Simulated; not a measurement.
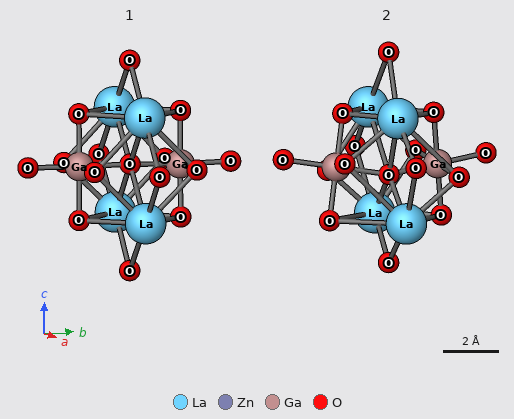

Two geometries of a defect cell of composition La$_{8}$Zn$_{2}$Ga$_{6}$O$_{24}$, drawn at one scale. One is the start of a relaxation, the other its converged end. A ball-and-stick model of the atoms within 4.2 Å of the atom that moves most (axes of the cell of the calculation), seen slightly off an axis.

Computed with DFT, PBEsol, PAW, plane waves. Set-up: plane-wave cutoff 420 eV; k-point mesh 1 × 1 × 1; mesh shifted by (0.25, 0.25, 0.25); collinear spin; atoms relaxed in a fixed cell; force threshold 0.03 eV/Å; at most 80 steps.

Question: Which of the two is the end point?

Answer: Structure 2 is the relaxed one. The atom that moves furthest is an O atom (0.43 Å along [2 0 −3]). Largest moves by element: O 0.43 Å, La 0.18 Å, Ga 0.04 Å, Zn 0.02 Å. The cell stays as it was. Among the contacts that change: La–O 2.710 → 3.228 Å, La–O 2.715 → 3.205 Å, La–O 2.757 → 3.235 Å, La–O 2.753 → 3.197 Å. Among the angles between lasting bonds that change: Ga–O–Ga 176.5° → 156.8°, La–O–La 179.2° → 164.1°, La–O–Ga 90.2° → 104.5°. The energy falls by 2.407 eV per cell of the calculation in 8 geometry steps. The largest force component goes from 1.5 to 0.029 eV/Å.

Limits of the set-up: the periodic images lie only 7.7 Å apart, so the values are limited by the cell's size.

Run time: the PBEsol relaxation behind this (40 atoms in its input) took 1.8 min (wall time) on 7 threads of Arm Neoverse V2. Launch command: `dft run in.yaml --threads 7 --pin off --max-ram 13300MiB --runs-dir r --events-out ev --progress --plain`. The host was shared, so the time is rough. The program was a development build.
